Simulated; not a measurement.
## Charge state −1 of Sn_Ga in GaN (F-43m)

Wanted: the geometry of Sn_Ga at charge −1 in GaN (F-43m), and the states that it brings. We take a cell of 54 host atoms with 1 Ga taken out and 1 Sn put in.

Program: an electronic-structure code. Level of theory: plane-wave PAW DFT, r2SCAN; relaxation and single points of a defect supercell at fixed charge in a uniform background. Results are calculated unless marked as measured.

### 1. Starting point

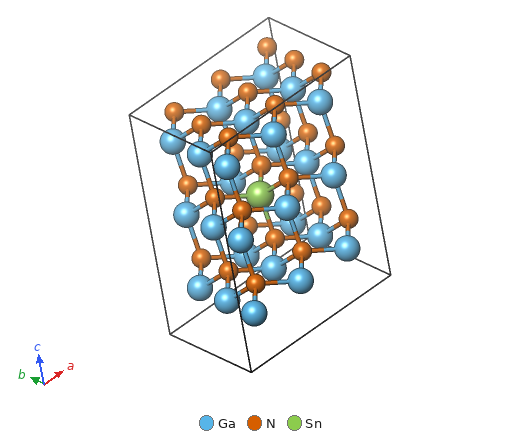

Start, viewed slightly off an axis; gallium blue, nitrogen orange, tin green.

The cell holds 54 atoms: 26 Ga, 27 N and 1 Sn. Its edges and angles: a = 9.542 Å, b = 9.542 Å, c = 9.542 Å, α = 60.0°, β = 60.0°, γ = 60.0°. It derives from GaN (space group F-43m). Nearest the centre at fractional (0.333, 0.667, 0.667): Sn35 at 0.00 Å, N30 at 1.95 Å, N18 at 1.95 Å, N34 at 1.95 Å, N36 at 1.95 Å, Ga33 at 3.18 Å, Ga51 at 3.18 Å, Ga29 at 3.18 Å. The cell carries charge −1.

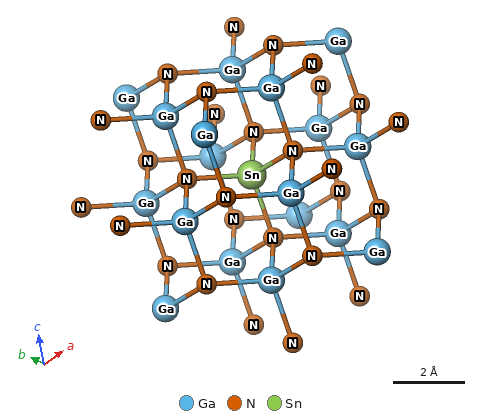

The atoms within 5 Å of the centre.

As a file:

```xyz
54
Lattice="0.0000 6.7473 6.7473 6.7473 0.0000 6.7473 6.7473 6.7473 0.0000" Properties=species:S:1:pos:R:3 pbc="T T T"
Ga    0.0000    0.0000    0.0000
N     1.1245    1.1245    1.1245
Ga    2.2491    2.2491    0.0000
N     3.3736    3.3736    1.1245
Ga    4.4982    4.4982    0.0000
N     5.6227    5.6227    1.1245
Ga    2.2491    0.0000    2.2491
N     3.3736    1.1245    3.3736
Ga    4.4982    2.2491    2.2491
N     5.6227    3.3736    3.3736
Ga    6.7473    4.4982    2.2491
N     7.8718    5.6227    3.3736
Ga    4.4982    0.0000    4.4982
N     5.6227    1.1245    5.6227
Ga    6.7473    2.2491    4.4982
N     7.8718    3.3736    5.6227
Ga    8.9964    4.4982    4.4982
N    10.1209    5.6227    5.6227
Ga    0.0000    2.2491    2.2491
N     1.1245    3.3736    3.3736
Ga    2.2491    4.4982    2.2491
N     3.3736    5.6227    3.3736
Ga    4.4982    6.7473    2.2491
N     5.6227    7.8718    3.3736
Ga    2.2491    2.2491    4.4982
N     3.3736    3.3736    5.6227
Ga    4.4982    4.4982    4.4982
N     5.6227    5.6227    5.6227
Ga    6.7473    6.7473    4.4982
N     7.8718    7.8718    5.6227
Ga    4.4982    2.2491    6.7473
N     5.6227    3.3736    7.8718
Ga    6.7473    4.4982    6.7473
N     7.8718    5.6227    7.8718
Sn    8.9964    6.7473    6.7473
N    10.1209    7.8718    7.8718
Ga    0.0000    4.4982    4.4982
N     1.1245    5.6227    5.6227
Ga    2.2491    6.7473    4.4982
N     3.3736    7.8718    5.6227
Ga    4.4982    8.9964    4.4982
N     5.6227   10.1209    5.6227
Ga    2.2491    4.4982    6.7473
N     3.3736    5.6227    7.8718
Ga    4.4982    6.7473    6.7473
N     5.6227    7.8718    7.8718
Ga    6.7473    8.9964    6.7473
N     7.8718   10.1209    7.8718
Ga    4.4982    4.4982    8.9964
N     5.6227    5.6227   10.1209
Ga    6.7473    6.7473    8.9964
N     7.8718    7.8718   10.1209
Ga    8.9964    8.9964    8.9964
N    10.1209   10.1209   10.1209
```

Screening for the image-charge correction: ε∞ = 6.00, ε0 = 10.56, computed on the host (DFPT, PBEsol, on the r2SCAN cell), and a cell off the functional's own equilibrium shifts the ionic part.

The cell's shortest repeat is 9.5 Å.

### 2. Relaxation, r2SCAN

Each atom starts 0.05 Å or so off its site in a random direction: a symmetric start keeps its symmetry, and would miss off-centre moves and Jahn–Teller distortions. Forces are taken on a 2×2×2 shifted mesh. The cell holds 1 electron more than the neutral one, with a uniform background that keeps it neutral on the whole.

qm1.relax/input.yaml reads:

```yaml
crystal:
  lattice:
    - [0.0, 2.24909694, 2.24909694]
    - [2.24909694, 0.0, 2.24909694]
    - [2.24909694, 2.24909694, 0.0]
  atoms:
    - { symbol: Ga, position: [0.0, 0.0, 0.0] }
    - { symbol: "N", position: [0.25, 0.25, 0.25] }
  supercell: [3, 3, 3]
  defects: [{ substitution: { at: 34, symbol: Sn } }]
total_charge: -1
basis:
  ecutwfc: 500
  xc_grid: 2
hamiltonian:
  xc: r2scan
  pseudopotentials: { kind: paw, paw: { folder: soft_1 } }
kpoints:
  mp_grid: { grid: [2, 2, 2], shift: [0.5, 0.5, 0.5] }
scf:
  occupations: { method: fixed }
  max_iter: 60
output:
  forces: true
  charged_corrections: { epsilon: 6.0, static_epsilon: 10.56 }
relax:
  f_tol: 0.02
  max_steps: 80
  random_displacement: { amplitude: 0.05, seed: 4353 }
checkpoint:
  write: "../qm1.relax.run"
  compress: false
  write_wavefunctions: true
  write_every: 100000
```

The run is started by

```sh
$ dft run input.yaml --threads 4 --pin off --max-ram 7536MiB --backend cpu --events-out ev --progress --plain --runs-dir out
```

Numbers of over 12 decimals in the logs are rounded to 6 here.

The log of the run:

```text
[... repeated set-up lines and file paths are left out, and long positions are rounded to six places ...]
Engine: dft, aarch64-unknown-linux-gnu
Pseudopotentials: kind: paw
Pseudopotential: Ga, paw, valence charge 13, recommended cutoff 500 eV (meta_gga), soft_1/Ga.paw
Pseudopotential: N, paw, valence charge 5, recommended cutoff 500 eV (meta_gga), soft_1/N.paw
Pseudopotential: Sn, paw, valence charge 14, recommended cutoff 500 eV (meta_gga), soft_1/Sn.paw
Functional definition: r2SCAN
  parameter k0 = 0.174
  parameter k1 = 0.065
  parameter a1 = 4.9479
  exchange = r2scan_x(k0 = k0, k1 = k1, a1 = a1)
  correlation = r2scan_c
Crystal: 54 atoms, lattice volume = 614.353 Å³
Basis set: ecut = 500 eV, 15593 PW (Γ), exchange–correlation on 144×144×144 points (8 copies of the dense FFT grid, shifted against one another)
Bands: 298, of which v1, the nominal top of the filled ones, is band 244 counted from 1 (243 counted from 0)
Symmetry: 1 space group operations
k-points: 4 of 8 (time reversal used)
Non-local potential: Ga, projectors of the file, l = 0: 2, l = 1: 2, l = 2: 3, l = 3: 1
Non-local potential: N, projectors of the file, l = 0: 2, l = 1: 2, l = 2: 1
Non-local potential: Sn, projectors of the file, l = 0: 2, l = 1: 2, l = 2: 2, l = 3: 1
PAW form: soft (Blöchl's): semilocal exchange-correlation on the pseudo side does not see the compensation charge
PAW frozen core: Ga, regenerated for the run's functional (the file was generated under x = pbe(κ = 0.804, μ = 0.219515), c = pbe(β = 0.066725))
PAW frozen core: N, regenerated for the run's functional (the file was generated under x = pbe(κ = 0.804, μ = 0.219515), c = pbe(β = 0.066725))
PAW frozen core: Sn, regenerated for the run's functional (the file was generated under x = pbe(κ = 0.804, μ = 0.219515), c = pbe(β = 0.066725))
PAW one-centre angular grid: Ga, 590 points (default); XC on 160 Gauss nodes
PAW one-centre angular grid: N, 302 points (default); XC on 160 Gauss nodes
PAW one-centre angular grid: Sn, 590 points (default); XC on 160 Gauss nodes
Initial density: superposition of atomic densities (chi_scale 0.1, normalization cell, long waves kept (reshape's long-wave potential 0.05 eV rms))
Initial wavefunctions: pseudopotential atomic-orbital guess
Functional: x = r2scan, c = r2scan; τ floored in thin density (d = 2e-4 eV/Å³)
SCF iter   1: F=—  HF=-115003.740872 eV  |F-HF|=—  |Δ(HF+E_count)|=         —  Δρ=1.10e-1  dr2=6.63e1  dr2_τ=8.20e0  ethr=3.10e-3  ⟨swp⟩=5.0  Hψ=3234  notcnv=0  defer=198
preconditioner: auto → Resta (q_TF=auto, 2.626 Å⁻¹)  ε∞=4.5  [insulator: Δε(μ)=0.597 eV  Ē_g=17.812 eV  n_scr=168 (ndim 8)  ℏωp=33.1 eV  f_vac=0.000  ε∞_Penn≈4.5]
SCF iter   2: F=—  HF=-114990.387525 eV  |F-HF|=—  |Δ(HF+E_count)|=    1.34e1  Δρ=4.88e-2  dr2=8.50e0  dr2_τ=1.04e0  ethr=3.10e-3  ⟨swp⟩=3.0  Hψ=2290  notcnv=0  defer=206
SCF iter   3: F=—  HF=-114991.608231 eV  |F-HF|=—  |Δ(HF+E_count)|=    1.22e0  Δρ=1.77e-2  dr2=1.39e0  dr2_τ=8.87e-2  ethr=1.74e-3  ⟨swp⟩=2.8  Hψ=1678  notcnv=0  defer=206
SCF iter   4: F=—  HF=-114991.602869 eV  |F-HF|=—  |Δ(HF+E_count)|=   5.36e-3  Δρ=3.04e-3  dr2=4.97e-2  dr2_τ=3.76e-3  ethr=2.84e-4  ⟨swp⟩=2.0  Hψ=1328  notcnv=0  defer=208
SCF iter   5: F=—  HF=-114991.617173 eV  |F-HF|=—  |Δ(HF+E_count)|=   1.43e-2  Δρ=2.33e-3  dr2=1.63e-2  dr2_τ=5.54e-4  ethr=1.02e-5  ⟨swp⟩=2.8  Hψ=1963  notcnv=0  defer=208
SCF iter   6: F=—  HF=-114991.612848 eV  |F-HF|=—  |Δ(HF+E_count)|=   4.33e-3  Δρ=5.80e-4  dr2=1.86e-3  dr2_τ=4.19e-5  ethr=3.34e-6  ⟨swp⟩=2.0  Hψ=1954  notcnv=0  defer=208
SCF iter   7: F=—  HF=-114991.612827 eV  |F-HF|=—  |Δ(HF+E_count)|=   2.11e-5  Δρ=1.53e-4  dr2=1.40e-4  dr2_τ=1.88e-5  ethr=3.80e-7  ⟨swp⟩=2.0  Hψ=2053  notcnv=0  defer=208
SCF iter   8: F=-114991.612810 eV  HF=-114991.612802 eV  |F-HF|=7.79e-6  |Δ(HF+E_count)|=   2.52e-5  Δρ=4.15e-5  dr2=6.02e-6  dr2_τ=5.46e-7  ethr=2.05e-9  ⟨swp⟩=3.0  Hψ=5075  notcnv=0
SCF 1 converged in 8 iterations: F = -114991.612810 eV  dr2 = 6.02e-6
  greatest PAW one-centre occupation: 0.994 electrons in one spin orbital (limit 2), on the Ga atom at site 24 (counted from 0), in its partial waves of l = 2
relax step   1: F+E_penalty+E_count = -114991.61280968 eV  Δ(F+E_penalty+E_count) = +0.000e0 eV  max|allowed force component| = 3.196e0 eV/Å  Δτ_max = 0.0000 Å  (8 SCF iters, dr2 threshold 1.00e-5 eV, accepted)
[... the SCF cycles and remarks between the steps are left out from here to the last step ...]
relax step   2: F+E_penalty+E_count = -114993.40721395 eV  Δ(F+E_penalty+E_count) = -1.794e0 eV  max|allowed force component| = 1.021e0 eV/Å  Δτ_max = 0.1130 Å  (6 SCF iters, dr2 threshold 1.00e-4 eV, accepted)
relax step   3: F+E_penalty+E_count = -114993.91267108 eV  Δ(F+E_penalty+E_count) = -5.055e-1 eV  max|allowed force component| = 1.452e-1 eV/Å  Δτ_max = 0.0597 Å  (6 SCF iters, dr2 threshold 6.52e-5 eV, accepted)
relax step   4: F+E_penalty+E_count = -114993.92339155 eV  Δ(F+E_penalty+E_count) = -1.072e-2 eV  max|allowed force component| = 2.510e-2 eV/Å  Δτ_max = 0.0227 Å  (6 SCF iters, dr2 threshold 1.32e-6 eV, accepted)
relax step   5: F+E_penalty+E_count = -114993.92350599 eV  Δ(F+E_penalty+E_count) = -1.144e-4 eV  max|allowed force component| = 3.673e-2 eV/Å  Δτ_max = 0.0037 Å  (6 SCF iters, accepted)
SCF iter   1: F=—  HF=-114993.923528 eV  |F-HF|=—  |Δ(HF+E_count)|=         —  Δρ=2.74e-4  dr2=1.90e-4  dr2_τ=5.91e-4  ethr=7.89e-7  ⟨swp⟩=4.2  Hψ=2709  notcnv=0  defer=208
SCF iter   2: F=—  HF=-114993.923748 eV  |F-HF|=—  |Δ(HF+E_count)|=   2.20e-4  Δρ=1.42e-4  dr2=4.34e-5  dr2_τ=8.21e-7  ethr=3.89e-8  ⟨swp⟩=2.8  Hψ=2283  notcnv=0  defer=202
SCF iter   3: F=—  HF=-114993.923709 eV  |F-HF|=—  |Δ(HF+E_count)|=   3.94e-5  Δρ=3.07e-5  dr2=3.87e-6  dr2_τ=2.65e-7  ethr=8.89e-9  ⟨swp⟩=2.0  Hψ=1856  notcnv=0  defer=194
SCF iter   4: F=—  HF=-114993.923710 eV  |F-HF|=—  |Δ(HF+E_count)|=   1.56e-6  Δρ=9.78e-6  dr2=5.47e-7  dr2_τ=5.90e-8  ethr=7.93e-10  ⟨swp⟩=2.0  Hψ=1966  notcnv=0  defer=194
SCF iter   5: F=—  HF=-114993.923710 eV  |F-HF|=—  |Δ(HF+E_count)|=   4.13e-8  Δρ=4.57e-6  dr2=1.41e-7  dr2_τ=1.83e-8  ethr=2.05e-11  ⟨swp⟩=5.0  Hψ=4022  notcnv=0
SCF iter   6: F=-114993.923710 eV  HF=-114993.923710 eV  |F-HF|=7.28e-10  |Δ(HF+E_count)|=   1.11e-8  Δρ=9.98e-7  dr2=6.24e-9  dr2_τ=4.73e-10  ethr=2.05e-11  ⟨swp⟩=4.0  Hψ=3484  notcnv=0
SCF 6 converged in 6 iterations: F = -114993.923710 eV  dr2 = 6.24e-9
relax step   6: F+E_penalty+E_count = -114993.92371010 eV  Δ(F+E_penalty+E_count) = -2.041e-4 eV  max|allowed force component| = 4.989e-3 eV/Å  Δτ_max = 0.0026 Å  (6 SCF iters, accepted)
NSCF: frozen V_eff on 4 k-points
the band table was solved once a step of the walk had ended and its energy, with any forces and stress, was formed, with the checks that follow a solve (4734 applications of the Hamiltonian). They found nothing against the state; [...]
iter 1 solved again at ethr=1.28e-12 eV; its pass at ethr=3.10e-3 eV (dr2=6.26e-9 eV) is discarded
SCF iter   1: F=—  HF=-114993.923710 eV  |F-HF|=—  |Δ(HF+E_count)|=         —  Δρ=9.98e-7  dr2=6.24e-9  dr2_τ=4.73e-10  ethr=1.28e-12  ⟨swp⟩=2.0  Hψ=4261  notcnv=0
SCF iter   2: F=-114993.923710 eV  HF=-114993.923710 eV  |F-HF|=1.37e-9  |Δ(HF+E_count)|=   2.12e-9  Δρ=5.72e-7  dr2=1.85e-9  dr2_τ=1.13e-10  ethr=1.28e-12  ⟨swp⟩=3.0  Hψ=2960  notcnv=0
SCF 7 converged in 2 iterations: F = -114993.923710 eV  dr2 = 1.85e-9
NSCF: frozen V_eff on 4 k-points
the band table was solved once a step of the walk had ended and its energy, with any forces and stress, was formed, with the checks that follow a solve (3579 applications of the Hamiltonian). They found nothing against the state; [...]
SCF converged after 2 iterations
Free energy (F): -114993.923710 eV
Harris-Foulkes:  -114993.923710 eV  (|F-HF|=1.37e-9)
Internal energy: -114993.923710 eV  (E = F + TS)
E sigma→0 (E₀):  -114993.923710 eV
Fermi energy:    13.222398 eV
--- Per-component energies (eV) ---
  E_band       = -353.502103
  E_kinetic    = 6584.591275
  E_local      = -37620.286020  (includes V_loc(G=0)·N_el)
  E_nonlocal   = -1196.899702
  E_hartree    = 23802.457602
  E_xc         = -3204.759622
  E_vxc        = -3835.520911  (∫ρ·V_xc dr)
  E_paw        = -60197.702466  (= ΣΔE_a)
  E_vpaw       = -12100.749202  (= ΣTr[D̂ρ^β])
  E_aug_tail   = 0.000567  (compensation charges beyond the density's cutoff)
  E_vtau       = 210.446669  (kinetic-family band-sum trace: ∫τ·v_τ [+ j·A + Jᵃ·Aᵃ] dr)
  E_ewald      = -43144.282718
  E_core_change = -17.042627  (= ΣΔE_core)
  E_smearing   = -0.000000  (= −TS)
  E_closure    = -0.000000  (closes the sum)
  E_deformation_potential = -18.315397  (in the stress; not in F)
  Σ components = -114993.923710   (vs F -114993.923710, Δ=0.00e0)
--- Forces (eV/Å), atoms counted from 1 ---
  atom   1  Ga     0.00013246     0.00164180     0.00117119
  atom   2  N      0.00032626    -0.00023898     0.00015246
  [... 14 atoms left out ...]
  atom  17  Ga     0.00191922    -0.00050494     0.00034310
  atom  18  N     -0.00263754    -0.00007132    -0.00029089
  [... 6 atoms left out ...]
  atom  25  Ga     0.00068681    -0.00093738    -0.00179783
  [... 3 atoms left out ...]
  atom  29  Ga    -0.00104427     0.00218451    -0.00182183
  atom  30  N      0.00002946    -0.00244271    -0.00034329
  [... 2 atoms left out ...]
  atom  33  Ga    -0.00081155    -0.00219231     0.00195180
  atom  34  N     -0.00005771    -0.00050449    -0.00229714
  atom  35  Sn    -0.00329915    -0.00498483    -0.00483382
  atom  36  N      0.00112652     0.00100207     0.00107828
  [... 10 atoms left out ...]
  atom  47  Ga    -0.00167073    -0.00057306     0.00088400
  [... 7 atoms left out ...]
  max |Σ_I F_I| component: 2.08e-3 eV/Å
--- Charged-cell corrections in eV (Makov–Payne, q = -1.000 e, ε = 10.560) ---
  F (periodic)     = -114993.923710  (uncorrected; the corrections below are reported, never added to it)
  E_corr1          = +0.231646  (monopole, q²α_M/2εL)
  F Makov-Payne    = -114993.692064  (F + E_corr1; no measured alignment; for a localised charge, not one spread in a band: unchecked)
  no potential alignment in this run, which stands beside a crystal: run the host's input off dft write-host-input, and read the two finished runs by dft place-levels (neither reads a slab, a wire or a sheet, whose cell leaves a vacuum)
--- Band table (eV) ---
  k-point 0: bands = ["-11.2766", "-11.2766", "-11.2765", "-11.0767", [... 290 left out ...] "19.0856", "19.2539", "20.1146", "20.1326"]
  k-point 1: bands = ["-11.2767", "-11.2766", "-11.2764", "-11.0767", [... 290 left out ...] "18.7717", "19.2359", "19.4734", "19.7384"]
  [... further k-points left out ...]
--- Relaxed structure (6 steps of the walk, 6 accepted, 0 SCFs on fresh bases) ---
  F+E_penalty+E_count = -114993.92371010 eV   max|allowed force component| = 4.989e-3 eV/Å
  atoms:
    - { symbol: Ga, position: [-4.372348314159456e-5, 0.000328, 4.5212149198605714e-5] }
    - { symbol: N, position: [0.083498, 0.083550, 0.083268] }
    [... 14 atoms left out ...]
    - { symbol: Ga, position: [-0.002593, 0.666275, 0.665998] }
    - { symbol: N, position: [0.064521, 0.756521, 0.756239] }
    [... 6 atoms left out ...]
    - { symbol: Ga, position: [0.332867, 0.330804, 0.003722] }
    [... 3 atoms left out ...]
    - { symbol: Ga, position: [0.332759, 0.330937, 0.665992] }
    - { symbol: N, position: [0.423000, 0.398040, 0.756239] }
    [... 2 atoms left out ...]
    - { symbol: Ga, position: [0.332759, 0.666274, 0.330657] }
    - { symbol: N, position: [0.422999, 0.756519, 0.397765] }
    - { symbol: Sn, position: [0.333364, 0.666876, 0.666600] }
    - { symbol: N, position: [0.423043, 0.756567, 0.756286] }
    [... 10 atoms left out ...]
    - { symbol: Ga, position: [0.670479, 0.330806, 0.666107] }
    [... 7 atoms left out ...]
```

Wall time 5.1 min (4 threads of Arm Neoverse V2, shared host); peak memory 5.3 GiB; 20 min of CPU time.

The steps of the relaxation:

```
step  energy less that of the first step (eV)  largest force component (eV/Å)
   1                                   0.0000                          3.1955
   2                                  -1.7944                          1.0213
   3                                  -2.2999                          0.1452
   4                                  -2.3106                          0.0251
   5                                  -2.3107                          0.0367
   6                                  -2.3109                          0.0050
```

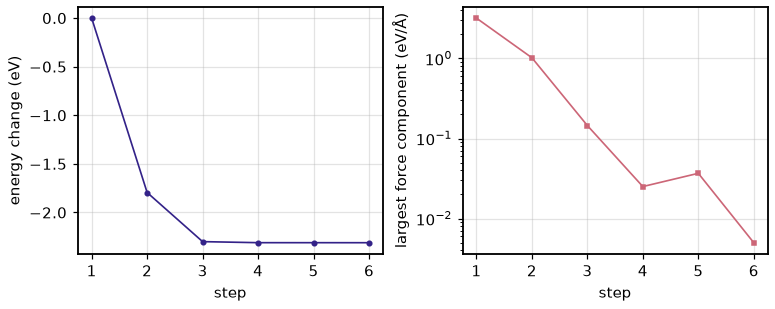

Energy and largest force along the relaxation.

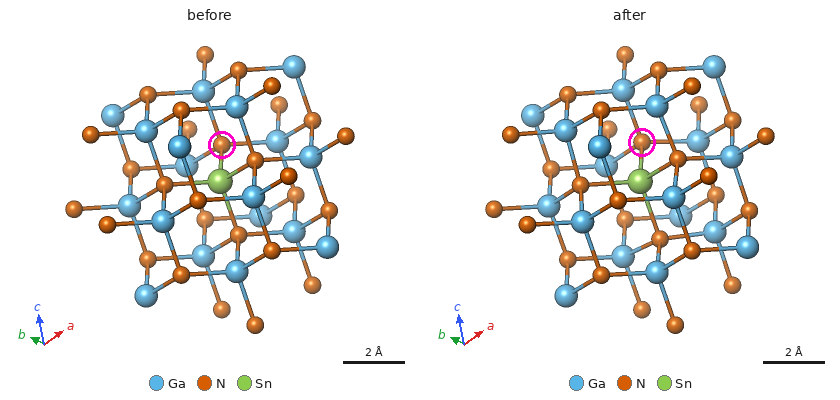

Before and after: the atoms that start within 5 Å of the centre. N36, which moves most, is ringed if it is among them.

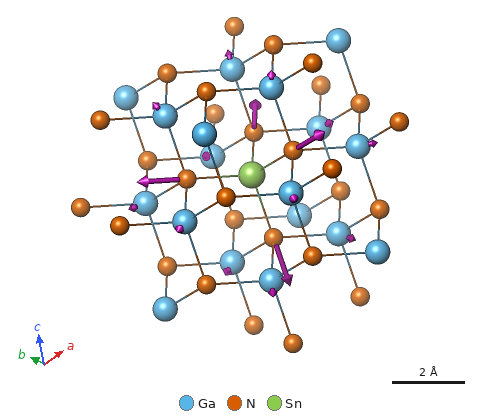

Displacements in the relaxation from the typed sites near the centre, exaggerated, the mean shift taken out; the longest in the cell stands for 0.15 Å.

The atoms that moved most (Å, from the sites as typed, ahead of the random displacement, the mean shift of all atoms taken out):

```
atom      dx      dy      dz  length
 N36   0.085   0.085   0.085   0.148
 N30  -0.085   0.085  -0.085   0.147
 N18   0.085  -0.085  -0.085   0.147
 N34  -0.085  -0.085   0.085   0.147
Ga23   0.023  -0.006   0.023   0.033
Ga53  -0.005   0.023   0.023   0.033
Ga31   0.023   0.023  -0.006   0.033
Ga17  -0.008  -0.022  -0.022   0.032
```

The largest force component ends at 0.0050 eV/Å, within the tolerance of 0.02 eV/Å. The energy fell by 2.31 eV, counted from the randomly displaced start.

Neighbours of Sn35 at the end:

```
atom  distance (Å)
 N34         2.095
 N30         2.095
 N18         2.095
 N36         2.096
Ga29         3.211
Ga33         3.211
Ga17         3.211
Ga47         3.212
Ga25         3.212
Ga51         3.212
Ga21         3.212
Ga13         3.212
 Ga5         3.212
Ga53         3.214
Ga31         3.214
Ga23         3.214
```

[end of part 1 of 2]

[Logs are printed without paths, hosts, clocks, repeated set-up lines and the standing remarks that a program may print on its own settings, such as how far it seeks lower states.]

[Hosts, paths, dates, database ids (printed as entryN), source tags and the programs' standing remarks are cut or masked in the printed files.]

[A defect's name tells the site on which it was built; relaxed atoms can leave that site.]

[For some hosts the program warned that the k-mesh of the response run may be too coarse for force constants and the static dielectric constant; such warnings are not shown here.]
